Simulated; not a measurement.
**TbBeC: a trial structure relaxed**

Aim: relax a trial structure of TbBeC and see where it ends.

Computed with an electronic-structure code (DFT PBE, scalar-relativistic, plane waves, PAW; 4f electrons in the core of a trivalent norm-conserving potential, unless a step's input says otherwise).

**1. Starting point**

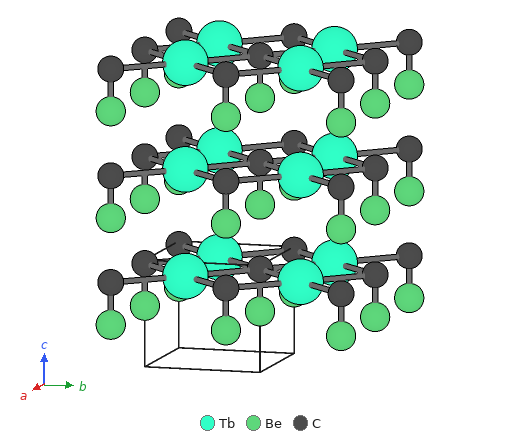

The starting structure, seen slightly off an axis (terbium teal, beryllium green, carbon dark grey). 2×2×3 cells are drawn. Atoms on the faces are drawn again on the opposite ones.

As a file:

```xyz
3
Lattice="3.7316 0.0000 0.0000 0.0000 3.7316 0.0000 0.0000 0.0000 3.3630" Properties=species:S:1:pos:R:3 pbc="T T T"
Tb    1.8658    1.8658    3.2441
Be    0.0000    0.0000    1.9244
C     0.0000    0.0000    3.2541
```

Recipe of the guess: random cell by space group and Wyckoff sites (P4mm, No. 99). Lengths come from tabulated atomic sizes and are only a guess.

**2. Probe: one point on a coarse mesh**

input.yaml

```yaml
crystal:
  lattice:
    - [3.73162125, 0.0, 0.0]
    - [0.0, 3.73162125, 0.0]
    - [0.0, 0.0, 3.3629777]
  atoms:
    - { symbol: Tb, position: [0.5, 0.5, 0.96465265] }
    - { symbol: Be, position: [0.0, 0.0, 0.57222268] }
    - { symbol: C, position: [0.0, 0.0, 0.96763603] }
basis:
  ecutwfc: 690
kpoints:
  mp_grid: { grid: [6, 6, 6] }
hamiltonian:
  xc: pbe
  pseudopotentials:
    kind: paw
    paw: { Tb: "pseudopotentials/pbe/nc/lanthanide_3plus/Tb.nc.paw" }
scf:
  occupations: { method: gaussian, width: 0.1 }
  lower_state_search: "off"
output:
  forces: true
  stress: true
  eigenvalues: true
```

Launch:

```console
$ dft run input.yaml --threads 1 --pin off --max-ram 2560MiB --backend cpu --events-out ev --progress --plain --runs-dir out
```

The log of the run, cut to the lines that bear on the results:

```text
[...]
SCF converged after 8 iterations
Free energy (F): -1502.814215 eV
[...]
E sigma→0 (E₀):  -1502.809229 eV
Entropy (-TS):   -0.009972 eV (-3.324 meV/atom)
Fermi energy:    9.480891 eV
[...]
--- Forces (eV/Å), atoms counted from 1 ---
  atom   1  Tb     0.00000000     0.00000000     0.75238194
  atom   2  Be    -0.00000000     0.00000000   -12.63686953
  atom   3  C      0.00000000    -0.00000000    11.88452764
[...]
--- Stress (GPa, compression-positive) ---
       -8.547765       0.000000       0.000000
        0.000000      -8.547765       0.000000
        0.000000       0.000000      39.869614
  P = ⅓ Tr σ = 7.5914 GPa (75.914 kbar)
--- Band table (eV; the first three rows and the last of 40) ---
  k-point 0: bands = ["-36.1591", "-12.7582", "-12.7582", "-12.6919", "-1.5471", "6.3155", "7.9632", "7.9831", "7.9831", "9.2596", "13.2643", "13.4542", "14.4332"]
[...]
```

Run time: 4.3 s. Hardware: 1 thread of Arm Neoverse V2, shared host; peak memory 0.32 GiB.

The probe gives pressure 7.6 GPa, largest force 12.64 eV/Å, gap on this mesh none (metal). A cheap, loose relaxation comes first.

**3. Coarse relaxation**

Changes to input.yaml since step 2:

```diff
@@ -25 +25,6 @@
   eigenvalues: true
+relax:
+  adjacent_minimum: "off"
+  f_tol: 0.04
+  max_steps: 70
+  cell: { stress_tol: 0.4 }
```

Launch:

```console
$ dft run input.yaml --threads 1 --pin off --max-ram 2560MiB --backend cpu --events-out ev --progress --plain --runs-dir out
```

The log of the run:

```text
Warning: RAYON_NUM_THREADS=1 ignored (pool sized by the plan → 1); use --threads N
Tb: read from a norm-conserving record beside PAW files; such a site has no one-centre terms, and under a hybrid no exact exchange with its core (scaled_semilocal), whatever hamiltonian.pseudopotentials.frozen_core_exchange says
Engine: dft, aarch64-unknown-linux-gnu
Pseudopotentials: kind: paw
Pseudopotential: Tb, nc, valence charge 11, recommended cutoff 680.284656 eV (normal), <dir>
Pseudopotential: Be, paw, valence charge 2, recommended cutoff 420 eV (normal), Be.paw
Pseudopotential: C, paw, valence charge 4, recommended cutoff 420 eV (normal), C.paw
Functional definition: PBE
  parameter kappa = 0.804
  parameter beta = 0.06672455060314922
  exchange = pbe_x(kappa = kappa, mu = beta*pi^2/3)
  correlation = pbe_c(beta = beta)
Crystal: 3 atoms, lattice volume = 46.829 Å³
Basis set: ecut = 690 eV, 1903 PW (Γ), exchange–correlation on 64×64×60 points (8 copies of the dense FFT grid, shifted against one another)
Bands: 13, of which v1, the nominal top of the filled ones, is band 9 counted from 1 (8 counted from 0)
Symmetry: 8 space group operations
Space group: P4mm (ITA 99), of the structure as read, at distance tolerance 3.6e-5 Å
k-points: 40 of 216 (time reversal used)
Non-local potential: Tb, projectors of the file, l = 0: 2, l = 1: 2, l = 2: 2, l = 3: 1
Non-local potential: Be, projectors of the file, l = 0: 2, l = 1: 2, l = 2: 1
Non-local potential: C, projectors of the file, l = 0: 2, l = 1: 2, l = 2: 1
PAW form: soft (Blöchl's): semilocal exchange-correlation on the pseudo side does not see the compensation charge
PAW one-centre angular grid: Be, 110 points (default); XC on 64 Gauss nodes
PAW one-centre angular grid: C, 110 points (default); XC on 64 Gauss nodes
Initial density: superposition of atomic densities (chi_scale 0.1, normalization cell, long waves kept (reshape's long-wave potential 0.02 eV rms))
Initial wavefunctions: pseudopotential atomic-orbital guess
Functional: x = pbe(κ = 0.804, μ = 0.2195149727645171), c = pbe(β = 0.06672455060314922)
SCF iter   1: F=—  HF=-1506.267730 eV  |F-HF|=—  |Δ(HF+E_count)|=         —  Δρ=1.25e-1  dr2=1.30e1  ethr=3.10e-3  ⟨swp⟩=6.7  Hψ=3393  notcnv=0
preconditioner: auto → none  [metal: Δε(μ)=0.046 eV  Ē_g=9.542 eV  σ=0.100 eV  W_gap=0.26  n_scr=6 (ndim 8)  ℏωp=16.3 eV  f_vac=0.000  D(μ)=1.08/eV (n_scr^D=6)  sad-step TF]
SCF iter   2: F=—  HF=-1503.233055 eV  |F-HF|=—  |Δ(HF+E_count)|=    3.03e0  Δρ=4.21e-2  dr2=1.41e0  ethr=3.10e-3  ⟨swp⟩=3.0  Hψ=1433  notcnv=0  defer=10
SCF iter   3: F=—  HF=-1502.819597 eV  |F-HF|=—  |Δ(HF+E_count)|=   4.13e-1  Δρ=1.12e-2  dr2=5.14e-2  ethr=3.10e-3  ⟨swp⟩=3.2  Hψ=1182  notcnv=0  defer=10
SCF iter   4: F=—  HF=-1502.813985 eV  |F-HF|=—  |Δ(HF+E_count)|=   5.61e-3  Δρ=4.03e-3  dr2=5.60e-3  ethr=3.02e-4  ⟨swp⟩=2.4  Hψ=955  notcnv=0  defer=8
SCF iter   5: F=—  HF=-1502.814182 eV  |F-HF|=—  |Δ(HF+E_count)|=   1.98e-4  Δρ=4.84e-4  dr2=7.17e-5  ethr=3.29e-5  ⟨swp⟩=2.8  Hψ=745  notcnv=0  defer=8
SCF iter   6: F=—  HF=-1502.814215 eV  |F-HF|=—  |Δ(HF+E_count)|=   3.27e-5  Δρ=9.50e-5  dr2=2.73e-6  ethr=4.22e-7  ⟨swp⟩=3.0  Hψ=984  notcnv=0  defer=8
SCF iter   7: F=—  HF=-1502.814216 eV  |F-HF|=—  |Δ(HF+E_count)|=   6.10e-7  Δρ=2.08e-5  dr2=2.35e-7  ethr=1.61e-8  ⟨swp⟩=2.6  Hψ=852  notcnv=0  defer=8
SCF iter   8: F=-1502.814215 eV  HF=-1502.814215 eV  |F-HF|=8.09e-10  |Δ(HF+E_count)|=   1.70e-8  Δρ=3.57e-6  dr2=3.43e-9  ethr=5.88e-10  ⟨swp⟩=8.0  Hψ=2958  notcnv=0
SCF 1 converged in 8 iterations: F = -1502.814215 eV  dr2 = 3.43e-9
relax step   1: F+E_penalty+E_count = -1502.81421549 eV  Δ(F+E_penalty+E_count) = +0.000e0 eV  max|allowed force component| = 1.264e1 eV/Å  Δτ_max = 0.0000 Å  P = +7.591 GPa  Ω = 46.829 Å³  (8 SCF iters, dr2 threshold 1.00e-7 eV, accepted)
Crystal: 3 atoms, lattice volume = 42.970 Å³
Basis set: ecut = 690 eV, 1767 PW (Γ), exchange–correlation on 64×64×60 points (8 copies of the dense FFT grid, shifted against one another)
Initial density: handed on by an earlier stage of this run
Initial wavefunctions: those handed on with the density
iter 1 solved again at ethr=1.39e-3 eV; its pass at ethr=3.10e-3 eV (dr2=2.36e-1 eV) is discarded
SCF iter   1: F=—  HF=-1504.275736 eV  |F-HF|=—  |Δ(HF+E_count)|=         —  Δρ=2.50e-2  dr2=2.37e-1  ethr=1.39e-3  ⟨swp⟩=1.1  Hψ=4589  notcnv=0
preconditioner: auto → none  [metal: Δε(μ)=0.080 eV  Ē_g=8.042 eV  σ=0.100 eV  W_gap=0.43  n_scr=6 (ndim 8)  ℏωp=17.0 eV  f_vac=0.000  D(μ)=1.76/eV (n_scr^D=18)]
SCF iter   2: F=—  HF=-1504.196665 eV  |F-HF|=—  |Δ(HF+E_count)|=   7.91e-2  Δρ=7.14e-3  dr2=1.09e-2  ethr=1.39e-3  ⟨swp⟩=2.0  Hψ=844  notcnv=0
SCF iter   3: F=—  HF=-1504.195829 eV  |F-HF|=—  |Δ(HF+E_count)|=   8.36e-4  Δρ=2.13e-3  dr2=7.74e-4  ethr=6.42e-5  ⟨swp⟩=2.7  Hψ=791  notcnv=0
SCF iter   4: F=—  HF=-1504.196034 eV  |F-HF|=—  |Δ(HF+E_count)|=   2.05e-4  Δρ=3.44e-4  dr2=2.74e-5  ethr=4.56e-6  ⟨swp⟩=2.2  Hψ=684  notcnv=0
SCF iter   5: F=—  HF=-1504.196037 eV  |F-HF|=—  |Δ(HF+E_count)|=   2.84e-6  Δρ=5.75e-5  dr2=5.98e-7  ethr=1.61e-7  ⟨swp⟩=2.4  Hψ=828  notcnv=0
SCF iter   6: F=-1504.196037 eV  HF=-1504.196037 eV  |F-HF|=1.28e-8  |Δ(HF+E_count)|=   2.63e-7  Δρ=1.42e-5  dr2=6.03e-8  ethr=1.76e-9  ⟨swp⟩=7.0  Hψ=2795  notcnv=0
SCF 2 converged in 6 iterations: F = -1504.196037 eV  dr2 = 6.03e-8
relax step   2: F+E_penalty+E_count = -1504.19603721 eV  Δ(F+E_penalty+E_count) = -1.382e0 eV  max|allowed force component| = 5.581e0 eV/Å  Δτ_max = 0.1932 Å  P = +6.405 GPa  Ω = 42.970 Å³  energy of the carried Pulay correction = +2.463e-4 eV  (6 SCF iters, dr2 threshold 3.00e-7 eV, accepted)
Crystal: 3 atoms, lattice volume = 43.087 Å³
Basis set: ecut = 690 eV, 1783 PW (Γ), exchange–correlation on 64×64×60 points (8 copies of the dense FFT grid, shifted against one another)
iter 1 solved again at ethr=8.71e-4 eV; its pass at ethr=3.10e-3 eV (dr2=1.48e-1 eV) is discarded
SCF iter   1: F=—  HF=-1504.679494 eV  |F-HF|=—  |Δ(HF+E_count)|=         —  Δρ=1.64e-2  dr2=1.48e-1  ethr=8.71e-4  ⟨swp⟩=1.7  Hψ=4196  notcnv=0
preconditioner: auto → none  [metal: Δε(μ)=0.060 eV  Ē_g=8.089 eV  σ=0.100 eV  W_gap=0.31  n_scr=6 (ndim 8)  ℏωp=17.0 eV  f_vac=0.000  D(μ)=1.60/eV (n_scr^D=18)]
SCF iter   2: F=—  HF=-1504.622910 eV  |F-HF|=—  |Δ(HF+E_count)|=   5.66e-2  Δρ=4.27e-3  dr2=4.49e-3  ethr=8.71e-4  ⟨swp⟩=2.0  Hψ=848  notcnv=0
SCF iter   3: F=—  HF=-1504.622070 eV  |F-HF|=—  |Δ(HF+E_count)|=   8.40e-4  Δρ=1.53e-3  dr2=3.80e-4  ethr=2.64e-5  ⟨swp⟩=2.8  Hψ=804  notcnv=0
SCF iter   4: F=—  HF=-1504.622113 eV  |F-HF|=—  |Δ(HF+E_count)|=   4.28e-5  Δρ=2.10e-4  dr2=8.08e-6  ethr=2.24e-6  ⟨swp⟩=1.9  Hψ=649  notcnv=0
SCF iter   5: F=—  HF=-1504.622104 eV  |F-HF|=—  |Δ(HF+E_count)|=   8.74e-6  Δρ=3.02e-5  dr2=1.50e-7  ethr=4.76e-8  ⟨swp⟩=2.6  Hψ=913  notcnv=0
SCF iter   6: F=-1504.622104 eV  HF=-1504.622104 eV  |F-HF|=2.26e-8  |Δ(HF+E_count)|=   7.12e-8  Δρ=5.60e-6  dr2=2.71e-8  ethr=8.81e-10  ⟨swp⟩=4.5  Hψ=2849  notcnv=0
SCF 3 converged in 6 iterations: F = -1504.622104 eV  dr2 = 2.71e-8
relax step   3: F+E_penalty+E_count = -1504.62210399 eV  Δ(F+E_penalty+E_count) = -4.261e-1 eV  max|allowed force component| = 2.029e0 eV/Å  Δτ_max = 0.1179 Å  P = +3.170 GPa  Ω = 43.087 Å³  energy of the carried Pulay correction = +2.386e-4 eV  (6 SCF iters, dr2 threshold 3.00e-7 eV, accepted)
Crystal: 3 atoms, lattice volume = 43.561 Å³
Basis set: ecut = 690 eV, 1815 PW (Γ), exchange–correlation on 64×64×60 points (8 copies of the dense FFT grid, shifted against one another)
iter 1 solved again at ethr=4.25e-4 eV; its pass at ethr=3.10e-3 eV (dr2=7.22e-2 eV) is discarded
SCF iter   1: F=—  HF=-1504.739724 eV  |F-HF|=—  |Δ(HF+E_count)|=         —  Δρ=1.11e-2  dr2=7.06e-2  ethr=4.25e-4  ⟨swp⟩=1.8  Hψ=4216  notcnv=0
preconditioner: auto → none  [metal: Δε(μ)=0.063 eV  Ē_g=8.030 eV  σ=0.100 eV  W_gap=0.33  n_scr=6 (ndim 8)  ℏωp=16.9 eV  f_vac=0.000  D(μ)=1.64/eV (n_scr^D=18)]
SCF iter   2: F=—  HF=-1504.712243 eV  |F-HF|=—  |Δ(HF+E_count)|=   2.75e-2  Δρ=1.99e-3  dr2=1.28e-3  ethr=4.15e-4  ⟨swp⟩=2.0  Hψ=832  notcnv=0
SCF iter   3: F=—  HF=-1504.711914 eV  |F-HF|=—  |Δ(HF+E_count)|=   3.29e-4  Δρ=5.56e-4  dr2=5.85e-5  ethr=7.52e-6  ⟨swp⟩=2.9  Hψ=827  notcnv=0
SCF iter   4: F=—  HF=-1504.711948 eV  |F-HF|=—  |Δ(HF+E_count)|=   3.44e-5  Δρ=1.27e-4  dr2=2.36e-6  ethr=3.44e-7  ⟨swp⟩=2.5  Hψ=803  notcnv=0
iter 5 did not close the SCF: its close was put off for the readings that it lacked (scf_convergence_deferred on its scf_iter line)
SCF iter   5: F=-1504.711950 eV  HF=-1504.711950 eV  |F-HF|=2.05e-8  |Δ(HF+E_count)|=   2.11e-6  Δρ=1.16e-5  dr2=2.02e-8  ethr=1.39e-8  ⟨swp⟩=2.7  Hψ=824  notcnv=0
SCF iter   6: F=-1504.711950 eV  HF=-1504.711950 eV  |F-HF|=5.40e-10  |Δ(HF+E_count)|=   2.19e-8  Δρ=1.65e-6  dr2=1.25e-9  ethr=1.19e-10  ⟨swp⟩=4.0  Hψ=2481  notcnv=0
SCF 4 converged in 6 iterations: F = -1504.711950 eV  dr2 = 1.25e-9
relax step   4: F+E_penalty+E_count = -1504.71195011 eV  Δ(F+E_penalty+E_count) = -8.985e-2 eV  max|allowed force component| = 1.204e-2 eV/Å  Δτ_max = 0.0601 Å  P = +1.092 GPa  Ω = 43.561 Å³  energy of the carried Pulay correction = +2.073e-4 eV  (6 SCF iters, dr2 threshold 3.00e-7 eV, accepted)
Crystal: 3 atoms, lattice volume = 43.942 Å³
iter 1 solved again at ethr=1.31e-5 eV; its pass at ethr=3.10e-3 eV (dr2=2.23e-3 eV) is discarded
SCF iter   1: F=—  HF=-1504.714548 eV  |F-HF|=—  |Δ(HF+E_count)|=         —  Δρ=1.81e-3  dr2=2.38e-3  ethr=1.31e-5  ⟨swp⟩=2.2  Hψ=3881  notcnv=0
preconditioner: auto → none  [metal: Δε(μ)=0.053 eV  Ē_g=8.004 eV  σ=0.100 eV  W_gap=0.28  n_scr=6 (ndim 8)  ℏωp=16.8 eV  f_vac=0.000  D(μ)=1.73/eV (n_scr^D=18)]
SCF iter   2: F=—  HF=-1504.713938 eV  |F-HF|=—  |Δ(HF+E_count)|=   6.10e-4  Δρ=4.33e-4  dr2=7.65e-5  ethr=1.31e-5  ⟨swp⟩=2.2  Hψ=671  notcnv=0
SCF iter   3: F=—  HF=-1504.713928 eV  |F-HF|=—  |Δ(HF+E_count)|=   1.08e-5  Δρ=1.41e-4  dr2=7.17e-6  ethr=4.50e-7  ⟨swp⟩=2.8  Hψ=803  notcnv=0
iter 4 did not close the SCF: its close was put off for the readings that it lacked (scf_convergence_deferred on its scf_iter line)
SCF iter   4: F=-1504.713926 eV  HF=-1504.713926 eV  |F-HF|=1.58e-8  |Δ(HF+E_count)|=   1.68e-6  Δρ=1.70e-5  dr2=6.47e-8  ethr=4.22e-8  ⟨swp⟩=2.4  Hψ=699  notcnv=0
iter 5 did not close the SCF: its close was put off for the readings that it lacked (scf_convergence_deferred on its scf_iter line)
SCF iter   5: F=-1504.713926 eV  HF=-1504.713926 eV  |F-HF|=5.66e-10  |Δ(HF+E_count)|=   2.54e-8  Δρ=3.01e-6  dr2=3.31e-9  ethr=3.81e-10  ⟨swp⟩=2.7  Hψ=863  notcnv=0
SCF iter   6: F=-1504.713926 eV  HF=-1504.713926 eV  |F-HF|=5.62e-11  |Δ(HF+E_count)|=  4.11e-10  Δρ=7.19e-7  dr2=1.18e-10  ethr=1.94e-11  ⟨swp⟩=2.8  Hψ=2204  notcnv=0
SCF 5 converged in 6 iterations: F = -1504.713926 eV  dr2 = 1.18e-10
relax step   5: F+E_penalty+E_count = -1504.71392591 eV  Δ(F+E_penalty+E_count) = -1.976e-3 eV  max|allowed force component| = 3.847e-4 eV/Å  Δτ_max = 0.0014 Å  P = +0.031 GPa  Ω = 43.942 Å³  energy of the carried Pulay correction = +1.823e-4 eV  (6 SCF iters, dr2 threshold 3.00e-7 eV, accepted)
Initial wavefunctions: pseudopotential atomic-orbital guess (no wavefunctions were taken with the density)
iter 1 solved again at ethr=1.61e-7 eV; its pass at ethr=3.10e-3 eV (dr2=2.74e-5 eV) is discarded
SCF iter   1: F=—  HF=-1504.713828 eV  |F-HF|=—  |Δ(HF+E_count)|=         —  Δρ=2.53e-5  dr2=1.64e-8  ethr=1.61e-7  ⟨swp⟩=4.3  Hψ=4976  notcnv=0
preconditioner: auto → none  [metal: Δε(μ)=0.067 eV  Ē_g=8.024 eV  σ=0.100 eV  W_gap=0.36  n_scr=6 (ndim 8)  ℏωp=16.8 eV  f_vac=0.000  D(μ)=1.73/eV (n_scr^D=18)]
SCF iter   2: F=—  HF=-1504.713841 eV  |F-HF|=—  |Δ(HF+E_count)|=   1.22e-5  Δρ=1.30e-5  dr2=4.70e-9  ethr=9.63e-11  ⟨swp⟩=3.1  Hψ=1030  notcnv=0
iter 3 did not close the SCF: its close was put off for the readings that it lacked (scf_convergence_deferred on its scf_iter line)
SCF iter   3: F=-1504.713841 eV  HF=-1504.713841 eV  |F-HF|=4.09e-10  |Δ(HF+E_count)|=   5.82e-8  Δρ=1.24e-6  dr2=7.34e-10  ethr=2.76e-11  ⟨swp⟩=2.2  Hψ=839  notcnv=0
iter 4 did not close the SCF: its close was put off for the readings that it lacked (scf_convergence_deferred on its scf_iter line)
SCF iter   4: F=-1504.713841 eV  HF=-1504.713841 eV  |F-HF|=1.75e-11  |Δ(HF+E_count)|=  1.00e-11  Δρ=3.42e-7  dr2=3.50e-11  ethr=4.32e-12  ⟨swp⟩=2.3  Hψ=695  notcnv=0
iter 5 did not close the SCF: its close was put off for the readings that it lacked (scf_convergence_deferred on its scf_iter line)
SCF iter   5: F=-1504.713841 eV  HF=-1504.713841 eV  |F-HF|=6.82e-13  |Δ(HF+E_count)|=  5.91e-12  Δρ=1.17e-7  dr2=3.47e-12  ethr=1.00e-12  ⟨swp⟩=1.5  Hψ=546  notcnv=0
iter 6 did not close the SCF: its close was put off for the readings that it lacked (scf_convergence_deferred on its scf_iter line)
SCF iter   6: F=-1504.713841 eV  HF=-1504.713841 eV  |F-HF|=4.55e-13  |Δ(HF+E_count)|=  4.55e-13  Δρ=2.44e-8  dr2=9.70e-14  ethr=1.00e-12  ⟨swp⟩=1.3  Hψ=533  notcnv=0
SCF iter   7: F=-1504.713841 eV  HF=-1504.713841 eV  |F-HF|=2.27e-13  |Δ(HF+E_count)|=  6.82e-13  Δρ=4.28e-9  dr2=2.70e-15  ethr=1.00e-12  ⟨swp⟩=2.9  Hψ=1785  notcnv=0
SCF 6 converged in 7 iterations: F = -1504.713841 eV  dr2 = 2.70e-15
relax step   6: F+E_penalty+E_count = -1504.71384068 eV  Δ(F+E_penalty+E_count) = +8.523e-5 eV  max|allowed force component| = 3.859e-4 eV/Å  Δτ_max = 0.0000 Å  P = +0.024 GPa  Ω = 43.942 Å³  stress off target by 4.71e-2 GPa  SCF on the basis re-selected at this cell (its energy is not comparable with the rows above)  (7 SCF iters)
basis re-selected at this cell: Δ(F+E_penalty+E_count) = +8.523e-5 eV, ΔP = -0.007 GPa vs the last step (what re-selecting the basis moved, of the pressure what is left beyond the Pulay correction that the steps carried, after the strain that the cell walked since its last selection, with what the two solves' SCF thresholds leave and, on support functions, any second-order correction that the steps lacked; it is no measure of the basis error at this ecutwfc). This SCF's stress stands 4.71e-2 GPa from its target on what of the cell is left free (relax.cell.stress_tol is 4.00e-1 GPa) and its largest allowed force component is 3.86e-4 eV/Å (relax.f_tol is 4.00e-2 eV/Å): within both
SCF converged after 7 iterations
Free energy (F): -1504.713841 eV
Harris-Foulkes:  -1504.713841 eV  (|F-HF|=2.27e-13)
Internal energy: -1504.705199 eV  (E = F + TS)
E sigma→0 (E₀):  -1504.709520 eV
Entropy (-TS):   -0.008641 eV (-2.880 meV/atom)
Fermi energy:    10.165771 eV
--- Per-component energies (eV) ---
  E_band       = -87.408553
  E_kinetic    = 389.611347
  E_local      = -618.714885  (includes V_loc(G=0)·N_el)
  E_nonlocal   = 63.634222
  E_hartree    = 181.853964
  E_xc         = -361.504242
  E_vxc        = -278.103781  (∫ρ·V_xc dr)
  E_paw        = -158.407345  (= ΣΔE_a)
  E_vpaw       = -7.543385  (= ΣTr[D̂ρ^β])
  E_aug_tail   = 0.000001  (compensation charges beyond the density's cutoff)
  E_ewald      = -1001.178261
  E_smearing   = -0.008641  (= −TS)
  E_closure    = -0.000000  (closes the sum)
  Σ components = -1504.713841   (vs F -1504.713841, Δ=0.00e0)
--- Forces (eV/Å), atoms counted from 1 ---
  atom   1  Tb    -0.00000000     0.00000000     0.00027327
  atom   2  Be    -0.00000000     0.00000000     0.00011266
  atom   3  C      0.00000000    -0.00000000    -0.00038595
  max |Σ_I F_I| component: 1.17e-8 eV/Å
--- Stress (GPa, compression-positive) ---
        0.047066       0.000000      -0.000000
        0.000000       0.047066      -0.000000
       -0.000000      -0.000000      -0.022161
  P = ⅓ Tr σ = 0.0240 GPa (0.240 kbar)
--- Band table (eV; the first three rows and the last of 40) ---
  k-point 0: bands = ["-34.9424", "-11.5718", "-11.5425", "-11.5425", "-0.9505", "7.1064", "8.2066", "9.2137", "9.2137", "10.0351", "14.5696", "15.2157", "15.5355"]
  k-point 1: bands = ["-34.9315", "-11.7493", "-11.5248", "-11.5248", "-0.8218", "6.2737", "9.4035", "9.4035", "9.7066", "10.2575", "14.0516", "14.0516", "14.6862"]
  k-point 2: bands = ["-34.9096", "-12.0857", "-11.4892", "-11.4892", "-0.5601", "5.4430", "9.9335", "9.9335", "10.7894", "12.2511", "12.2511", "12.4499", "14.9367"]
  k-point 39: bands = ["-34.8595", "-12.1312", "-11.8064", "-11.8064", "-0.0637", "6.3685", "8.1213", "8.1213", "9.5895", "9.5895", "16.3499", "17.1488", "17.2005"]
--- Relaxed structure (5 steps of the walk, 5 accepted, 1 SCFs on fresh bases) ---
  F+E_penalty+E_count = -1504.71384068 eV   max|allowed force component| = 3.859e-4 eV/Å   (the final SCF, on the basis selected at the relaxed cell)
  cell:  # Å, volume = 43.9419 Å³
    - [3.6067962353144107, 1.0966322960640234e-33, -7.196128888902891e-18]
    - [1.2960199862574823e-33, 3.6067962353144107, 1.0467853735156587e-33]
    - [-6.485229705374355e-18, 9.43374375901448e-34, 3.3778099803246566]
  atoms:
    - { symbol: Tb, position: [0.5, 0.5, 1.0014945770687793] }
    - { symbol: Be, position: [-1.2382049000844229e-17, 0.0, 0.5015066600123445] }
    - { symbol: C, position: [5.931197463515214e-18, 0.0, 1.001510122918876] }
```

Wall time 28 s (1 thread of Arm Neoverse V2, shared host); peak memory 0.34 GiB.

Relaxation path:

```csv
step,energy from step 1 (eV/cell),largest force component (eV/Å),pressure (GPa),volume (Å³)
1,0.0000,12.6369,7.59,46.83
2,-1.3818,5.5806,6.41,42.97
3,-1.8079,2.0288,3.17,43.09
4,-1.8977,0.0120,1.09,43.56
5,-1.8997,0.0004,0.03,43.94
6,-1.8996,0.0004,0.02,43.94
```

Step 1 is the start. Step 6 repeats the geometry before it on a plane-wave basis chosen anew for that cell, so its energy need not be comparable with the rows above.

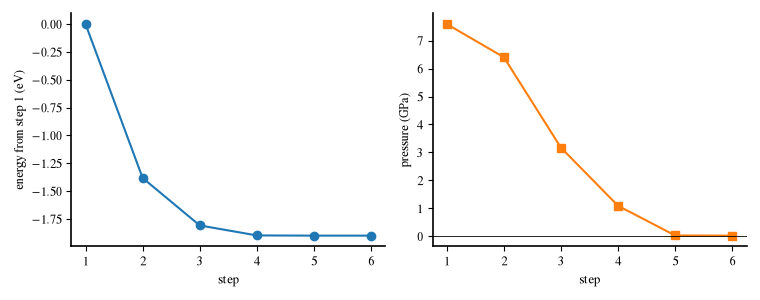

Energy and pressure along the relaxation.

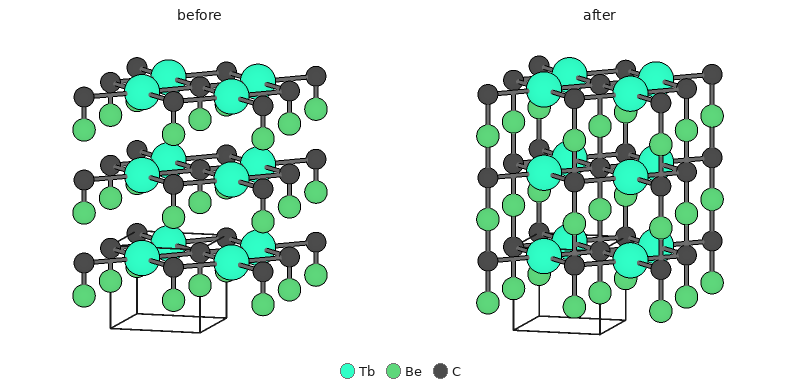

The structure before (left) and after (right) the relaxation, drawn at the same scale.

|  | before | after | change |
| --- | --- | --- | --- |
| a (Å) | 3.732 | 3.607 | -3.3 % |
| b (Å) | 3.732 | 3.607 | -3.3 % |
| c (Å) | 3.363 | 3.378 | +0.4 % |
| volume (Å³/atom) | 15.61 | 14.65 | -6.2 % |
| shortest distance (Å) | 1.330 | 1.689 | +27.0 % |
| space group (0.01 Å) | P4mm | P4/mmm | changed |

[end of part 1 of 2]
